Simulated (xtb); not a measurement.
## Frequency calculation of C3H9AlS2

- system: C3H9AlS2
- method: GFN-FF, ALPB solvent benzaldehyde (xtb 6.7.1 later snapshot)

The geometry was optimised with GFN-FF/ALPB(benzaldehyde).

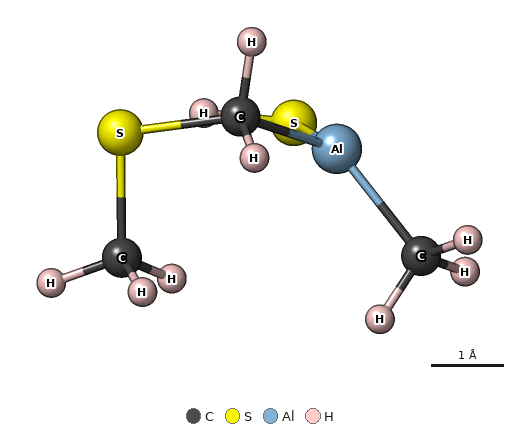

*The input geometry (ball-and-stick view, seen at a tilt). Sticks mark near contacts.*

Bond lengths as drawn: Al–C 1.95 to 1.96 Å, Al–S 2.21 Å, C–H 1.09 Å, C–S 1.77 Å and H–S 1.34 Å.

Input (input.xyz):
```
15

C     -0.607697    -1.703212    -1.114048
S     -1.744777    -1.407808     0.206266
C     -0.657058    -0.524574     1.287940
Al    -0.015435     1.207232     0.633541
C      1.891710     1.388100     0.271090
S     -1.439412     2.302676    -0.646998
H     -0.267623    -0.764030    -1.545117
H     -1.091775    -2.285080    -1.895678
H      0.256621    -2.258153    -0.755019
H      0.204751    -1.145790     1.525014
H     -1.180611    -0.315724     2.219295
H      2.229032     0.600978    -0.398712
H      2.095412     2.347954    -0.196814
H      2.466092     1.325539     1.191964
H     -2.161028     1.180990    -0.753424
```

File xtb.inp:
```
$hess
   modify mass: 1,13.00335
   modify mass: 5,13.00335
$end
```

Machine: 1 thread of Arm Neoverse N1, 98 GiB of memory available, shared host.

Launched with:
```bash
xtb input.xyz --alpb benzaldehyde --input xtb.inp --gff --hess -P 1 | tee run.log
```

The program's output:
```
* xtb version 6.7.1
   ID    Z sym.   atoms
    1    6 C      1, 3, 5
    2   16 S      2, 6
    3   13 Al     4
    4    1 H      7-15
mass of atom  1  changed to 13.003349999999999
mass of atom  5  changed to 13.003349999999999

           -------------------------------------------------
          |                Calculation Setup                |
           -------------------------------------------------

          program call               : xtb input.xyz --alpb benzaldehyde --input xtb.inp --gff --hess -P 1
          coordinate file            : input.xyz
          omp threads                :                     1

          ==================== Thresholds ====================
          CN  :   150.00000
          rep :   500.00000
          disp:  2500.00000
          HB1 :   250.00000
          HB2 :   450.00000

          Pauling EN used:
          Z : 1  EN :  2.20
          Z : 6  EN :  2.55
          Z :13  EN :  1.61
          Z :16  EN :  2.58
          electric field strengths (au): 0.000

           -------------------------------------------------
          |           Force Field Initialization            |
           -------------------------------------------------

          distances ...
          ----------------------------------------
          generating topology and atomic info file ...
          pair mat ...
          computing topology distances matrix with Floyd-Warshall algo ...
          making topology EEQ charges ...
          #fragments for EEQ constrain: 1
          ----------------------------------------
          generating topology and atomic info file ...
          pair mat ...
          computing topology distances matrix with Floyd-Warshall algo ...
          making topology EEQ charges ...
          #fragments for EEQ constrain: 1
          rings ...
          # BATM   92
          # H in HB   1

  atom   neighbors  erfCN metchar sp-hybrid imet pi  qest     coordinates
    1  C       4    3.49   0.00         3    0    0  -0.042   -1.148381   -3.218604   -2.105246
    2  S       2    2.04   0.00         3    0    0  -0.102   -3.297151   -2.660372    0.389786
    3  C       4    3.48   0.00         3    0    0  -0.042   -1.241660   -0.991301    2.433854
    4  Al      3    2.88   0.17         2    1    0   0.123   -0.029168    2.281338    1.197219
    5  C       4    3.48   0.00         3    0    0  -0.076    3.574814    2.623129    0.512286
    6  S       2    1.92   0.00         3    0    0  -0.176   -2.720094    4.351427   -1.222649
    7  H       1    0.97   0.00         0    0    0   0.032   -0.505734   -1.443807   -2.919848
    8  H       1    0.97   0.00         0    0    0   0.032   -2.063156   -4.318175   -3.582312
    9  H       1    0.97   0.00         0    0    0   0.032    0.484943   -4.267291   -1.426779
   10  H       1    0.97   0.00         0    0    0   0.031    0.386923   -2.165229    2.881859
   11  H       1    0.98   0.01         0    0    0   0.031   -2.231031   -0.596632    4.193860
   12  H       1    0.97   0.00         0    0    0   0.031    4.212260    1.135684   -0.753456
   13  H       1    0.97   0.00         0    0    0   0.031    3.959755    4.436990   -0.371925
   14  H       1    0.97   0.00         0    0    0   0.031    4.660238    2.504906    2.252486
   15  H       1    0.98   0.00         0    0    0   0.064   -4.083751    2.231748   -1.423765

          #atoms :   15
          #bonds :   14
          #angl  :   23
          #tors  :   20
          #nmol  :   1
          #optfrag :   1
           -------------------------------------------------
          |                   G F N - F F                   |
          |          A general generic force-field          |
          |                  Version 1.0.3                  |
           -------------------------------------------------
      * Solvation model:               ALPB
        Solvent                        benzaldehyde
        Parameter file                 internal GFN-FF/ALPB
        Dielectric constant                1.8220E+01
        Reference state                gsolv [1 M gas/solution]
        Free energy shift                  3.1206E-04 Eh       1.9582E-01 kcal/mol
        Temperature                        2.9815E+02 K
        Density                            1.0400E+00 kg/L
        Solvent mass                       1.0612E+02 g/mol
        Interaction kernel             P16
        Born radius scaling (c1)           1.9463E+00
        Born radii integrator          GBOBC
        Born offset                        0.0000E+00 a0       0.0000E+00 AA
        H-bond correction              true
        Ion screening                  false
        Surface tension                    1.0000E-05 Eh       1.5569E+01 dyn/cm
        Grid points                               230 per atom
          Number of HB bonds (bound hydrogen)     0
          Number of HB bonds (unbound hydrogen)   1
          Number of XB bonds                      0

 E+G (total)                   0 d,  0 h,  0 min,  0.001 sec
 distance/D3 list               ...        0 min,  0.000 sec (  0.443%)
 non bonded repulsion           ...        0 min,  0.000 sec (  3.767%)
 dCN                            ...        0 min,  0.000 sec (  2.293%)
 EEQ energy and q               ...        0 min,  0.000 sec (  5.635%)
 D3                             ...        0 min,  0.000 sec (  4.707%)
 EEQ gradient                   ...        0 min,  0.000 sec ( 12.511%)
 bonds                          ...        0 min,  0.000 sec (  3.054%)
 bend and torsion               ...        0 min,  0.000 sec (  5.602%)
 bonded ATM                     ...        0 min,  0.000 sec (  2.236%)
 HB/XB (incl list setup)        ...        0 min,  0.000 sec (  7.559%)
 GBSA                           ...        0 min,  0.000 sec ( 60.770%)

         :::::::::::::::::::::::::::::::::::::::::::::::::::::
         ::                     SUMMARY                     ::
         :::::::::::::::::::::::::::::::::::::::::::::::::::::
         :: total energy              -1.881318225622 Eh    ::
         :: total w/o Gsolv           -1.869541761458 Eh    ::
         :: w/o Gsasa/hb/shift        -1.870109647557 Eh    ::
         :: gradient norm              0.000042035433 Eh/a0 ::
         ::.................................................::
         :: bond energy               -1.930657675098 Eh    ::
         :: angle energy               0.001608649860 Eh    ::
         :: torsion energy             0.000959692786 Eh    ::
         :: repulsion energy           0.084699812464 Eh    ::
         :: electrostat energy        -0.014895098989 Eh    ::
         :: dispersion energy         -0.009661393928 Eh    ::
         :: HB energy                 -0.000525413422 Eh    ::
         :: XB energy                  0.000000000000 Eh    ::
         :: bonded atm energy         -0.001070335132 Eh    ::
         :: external energy            0.000000000000 Eh    ::
         :: -> Gsolv                  -0.011776464163 Eh    ::
         ::    -> Gborn               -0.000567886099 Eh    ::
         ::    -> Gsasa               -0.011432420257 Eh    ::
         ::    -> Ghb                 -0.000088222594 Eh    ::
         ::    -> Gshift               0.000312064786 Eh    ::
         :: add. restraining           0.000000000000 Eh    ::
         :: total charge               0.000000000000 e     ::
         :::::::::::::::::::::::::::::::::::::::::::::::::::::

           -------------------------------------------------
          |                Numerical Hessian                |
           -------------------------------------------------
step length          :   0.00500
SCC accuracy         :   0.30000
Hessian scale factor :   1.00000
frozen atoms in %    :   0.00000    0
RMS gradient         :   0.00004
estimated CPU  time      0.00 min

writing file <hessian>, containing the non-mass-weighted Hessian matrix in atomic units (Eₕ/Bohr²).

 projected vibrational frequencies (cm⁻¹)
eigval :       -0.00    -0.00     0.00     0.00     0.00     0.00
eigval :       23.12    47.08    56.24    60.29    72.34    87.68
eigval :      117.09   161.02   169.71   244.28   258.07   382.52
eigval :      387.41   396.87   406.23   552.78   613.73   619.25
eigval :      665.94   832.12   837.91   891.81   937.58  1037.92
eigval :     1295.26  1315.67  1317.69  1318.90  1335.70  1342.77
eigval :     2346.36  2967.46  2970.65  2983.65  3021.25  3023.80
eigval :     3024.75  3024.82  3025.17
           -------------------------------------------------
          |                Property Printout                |
           -------------------------------------------------

molecular dipole:
                 x           y           z       tot (Debye)
 q only:        0.760      -0.346       0.188       2.176
           -------------------------------------------------
          |               Frequency Printout                |
           -------------------------------------------------
 projected vibrational frequencies (cm⁻¹)
eigval :       -0.00    -0.00     0.00     0.00     0.00     0.00
eigval :       23.12    47.08    56.24    60.29    72.34    87.68
eigval :      117.09   161.02   169.71   244.28   258.07   382.52
eigval :      387.41   396.87   406.23   552.78   613.73   619.25
eigval :      665.94   832.12   837.91   891.81   937.58  1037.92
eigval :     1295.26  1315.67  1317.69  1318.90  1335.70  1342.77
eigval :     2346.36  2967.46  2970.65  2983.65  3021.25  3023.80
eigval :     3024.75  3024.82  3025.17
 reduced masses (amu)
    1:      6.36    2:      6.20    3:      8.92    4:      9.54    5:      7.22    6:      6.23
    7:      3.36    8:      3.75    9:      1.14   10:      3.97   11:      4.67   12:      3.18
   13:      4.27   14:      1.19   15:      1.06   16:      1.16   17:      2.35   18:      1.56
   19:      1.17   20:      1.32   21:      2.58   22:      6.65   23:      4.50   24:      4.09
   25:      2.21   26:      1.18   27:      1.20   28:      1.10   29:      1.86   30:      1.32
   31:      1.25   32:      1.06   33:      1.07   34:      1.11   35:      1.05   36:      1.05
   37:      1.04   38:      1.03   39:      1.03   40:      1.06   41:      1.11   42:      1.11
   43:      1.10   44:      1.10   45:      1.10
 IR intensities (km·mol⁻¹)
    1:      0.33    2:      0.23    3:      0.00    4:      0.01    5:      0.00    6:      0.64
    7:      0.07    8:      0.55    9:      0.03   10:      0.86   11:      0.31   12:      0.35
   13:      0.51   14:      0.56   15:      6.91   16:      9.05   17:      0.76   18:      0.09
   19:      0.20   20:      0.28   21:      0.40   22:      0.15   23:      0.17   24:      0.55
   25:      1.23   26:      0.86   27:      1.13   28:      0.64   29:      1.57   30:      2.44
   31:      0.54   32:      0.62   33:      1.16   34:      0.14   35:      0.41   36:      0.83
   37:     18.57   38:      0.62   39:      2.21   40:      0.11   41:      0.01   42:      0.01
   43:      0.07   44:      0.07   45:      0.11
 Raman intensities (Ä⁴*amu⁻¹)
    1:      0.00    2:      0.00    3:      0.00    4:      0.00    5:      0.00    6:      0.00
    7:      0.00    8:      0.00    9:      0.00   10:      0.00   11:      0.00   12:      0.00
   13:      0.00   14:      0.00   15:      0.00   16:      0.00   17:      0.00   18:      0.00
   19:      0.00   20:      0.00   21:      0.00   22:      0.00   23:      0.00   24:      0.00
   25:      0.00   26:      0.00   27:      0.00   28:      0.00   29:      0.00   30:      0.00
   31:      0.00   32:      0.00   33:      0.00   34:      0.00   35:      0.00   36:      0.00
   37:      0.00   38:      0.00   39:      0.00   40:      0.00   41:      0.00   42:      0.00
   43:      0.00   44:      0.00   45:      0.00
 output can be read by thermo (or use thermo option).
 writing <g98.out> molden fake output.
 recommended (thermochemical) frequency scaling factor: 1.0
           -------------------------------------------------
          |             Thermodynamic Functions             |
Molecule has no symmetry elements
It seems to be the C1 point group
           -------------------------------------------------

c1  symmetry found (for desy threshold:  0.10E+00) used in thermo

          ...................................................
          :                      SETUP                      :
          :.................................................:
          :  # frequencies                          39      :
          :  # imaginary freq.                       0      :
          :  linear?                             false      :
          :  only rotor calc.                    false      :
          :  symmetry                               c1      :
          :  rotational number                       1      :
          :  scaling factor                  1.0300000      :
          :  rotor cutoff                   50.0000000 cm⁻¹ :
          :  imag. cutoff                  -20.0000000 cm⁻¹ :
          :.................................................:

    mode    ω/cm⁻¹     T·S(HO)/kcal·mol⁻¹    T·S(FR)/kcal·mol⁻¹   T·S(vib)
   ------------------------------------------------------------------------
       1     23.82    -1.87464 (  4.89%)    -1.27576 ( 95.11%)    -1.30507
       2     48.49    -1.45435 ( 46.94%)    -1.06536 ( 53.06%)    -1.24797
       3     57.92    -1.34964 ( 64.30%)    -1.01276 ( 35.70%)    -1.22937
       4     62.10    -1.30865 ( 70.41%)    -0.99214 ( 29.59%)    -1.21500
       5     74.51    -1.20173 ( 83.14%)    -0.93823 ( 16.86%)    -1.15730
       6     90.31    -1.08926 ( 91.41%)    -0.88128 (  8.59%)    -1.07140
       7    120.60    -0.92150 ( 97.13%)    -0.79562 (  2.87%)    -0.91788
       8    165.85    -0.74001 ( 99.18%)    -0.70126 (  0.82%)    -0.73969
       9    174.80    -0.71056 ( 99.34%)    -0.68570 (  0.66%)    -0.71039
      10    251.61    -0.51261 ( 99.84%)    -0.57782 (  0.16%)    -0.51271
      11    265.81    -0.48398 ( 99.87%)    -0.56155 (  0.13%)    -0.48408
   ------------------------------------------------------------------------

   temp. (K)  partition function   enthalpy   heat capacity  entropy
                                   cal/mol     cal/K/mol   cal/K/mol   J/K/mol
 298.15  VIB  0.224E+06             6183.405     31.374     41.680
         ROT  0.569E+06              888.727      2.981     29.315
         INT  0.128E+12             7072.133     34.355     70.995
         TR   0.497E+26             1481.212      4.968     40.682
         TOT                        8553.3449    39.3226   111.6774   467.2584

       T/K    H(0)-H(T)+PV         H(T)/Eh          T*S/Eh         G(T)/Eh
   ------------------------------------------------------------------------
    298.15    0.136306E-01    0.117283E+00    0.530616E-01    0.642213E-01
   ------------------------------------------------------------------------

         :::::::::::::::::::::::::::::::::::::::::::::::::::::
         ::                  THERMODYNAMIC                  ::
         :::::::::::::::::::::::::::::::::::::::::::::::::::::
         :: total free energy          -1.817096897043 Eh   ::
         ::.................................................::
         :: total energy               -1.881318225672 Eh   ::
         :: zero point energy           0.103652255885 Eh   ::
         :: G(RRHO) w/o ZPVE           -0.039430927255 Eh   ::
         :: G(RRHO) contrib.            0.064221328630 Eh   ::
         :::::::::::::::::::::::::::::::::::::::::::::::::::::

           -------------------------------------------------
          | TOTAL ENERGY               -1.881318225672 Eh   |
          | TOTAL ENTHALPY             -1.764035346987 Eh   |
          | TOTAL FREE ENERGY          -1.817096897043 Eh   |
          | GRADIENT NORM               0.000042037349 Eh/α |
           -------------------------------------------------
########################################################################
[WARNING] Runtime exception occurred
-1- gfnff_setup: Could not read topology file.
########################################################################

------------------------------------------------------------------------
------------------------------------------------------------------------
 total:
 *  cpu-time:     0 d,  0 h,  0 min,  0.039 sec
 * ratio c/w:     0.999 speedup
 SCF:
 *  cpu-time:     0 d,  0 h,  0 min,  0.001 sec
 * ratio c/w:     0.999 speedup
 analytical hessian:
 *  cpu-time:     0 d,  0 h,  0 min,  0.032 sec
 * ratio c/w:     0.999 speedup
```

File vibspectrum:
```
$vibrational spectrum
#  mode     symmetry     wave number   IR intensity    selection rules
#                         cm**(-1)      (km*mol⁻¹)        IR
     1                      -0.00         0.00000          -
     2                      -0.00         0.00000          -
     3                       0.00         0.00000          -
     4                       0.00         0.00000          -
     5                       0.00         0.00000          -
     6                       0.00         0.00000          -
     7        a             23.12         0.06923         YES
     8        a             47.08         0.55030         YES
     9        a             56.24         0.03369         YES
    10        a             60.29         0.85581         YES
    11        a             72.34         0.30813         YES
    12        a             87.68         0.34601         YES
    13        a            117.09         0.51363         YES
    14        a            161.02         0.55705         YES
    15        a            169.71         6.91267         YES
    16        a            244.28         9.05218         YES
    17        a            258.07         0.75582         YES
    18        a            382.52         0.09392         YES
    19        a            387.41         0.19856         YES
    20        a            396.87         0.27788         YES
    21        a            406.23         0.39953         YES
    22        a            552.78         0.14971         YES
    23        a            613.73         0.17450         YES
    24        a            619.25         0.55243         YES
    25        a            665.94         1.22784         YES
    26        a            832.12         0.85509         YES
    27        a            837.91         1.13393         YES
    28        a            891.81         0.64046         YES
    29        a            937.58         1.57085         YES
    30        a           1037.92         2.43828         YES
    31        a           1295.26         0.53589         YES
    32        a           1315.67         0.62156         YES
    33        a           1317.69         1.15923         YES
    34        a           1318.90         0.14260         YES
    35        a           1335.70         0.41045         YES
    36        a           1342.77         0.83154         YES
    37        a           2346.36        18.57379         YES
    38        a           2967.46         0.62021         YES
    39        a           2970.65         2.21274         YES
    40        a           2983.65         0.11393         YES
    41        a           3021.25         0.00690         NO
    42        a           3023.80         0.00758         NO
    43        a           3024.75         0.07064         YES
    44        a           3024.82         0.07228         YES
    45        a           3025.17         0.11427         YES
$end
```

Standard error:
```
normal termination of xtb
```

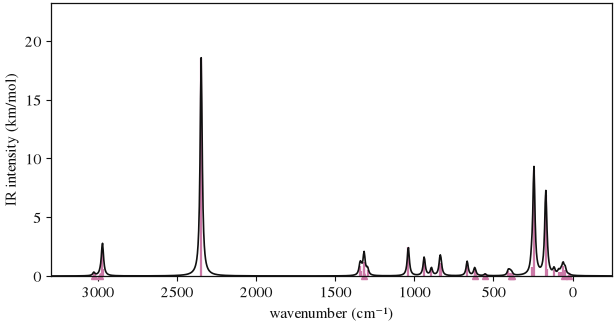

*Harmonic infrared spectrum, unscaled: sticks (degenerate modes added up, dark ones marked on the axis) with a Lorentzian envelope of 16 cm⁻¹ full width, scaled to the tallest stick.*

39 modes from 23 to 3025 cm⁻¹, none imaginary. The strongest line is at 2346 cm⁻¹ (18.6 km/mol).

Summary:

```tsv
quantity	value
outcome	converged
total energy	−1.881318 hartree
dispersion energy	−0.009661 hartree
solvation energy	−0.011776 hartree
zero-point energy	0.103652 hartree
dipole moment	2.18 D
wavenumbers, lowest and highest	23 and 3025 cm⁻¹
peak memory	0.071 GiB
```
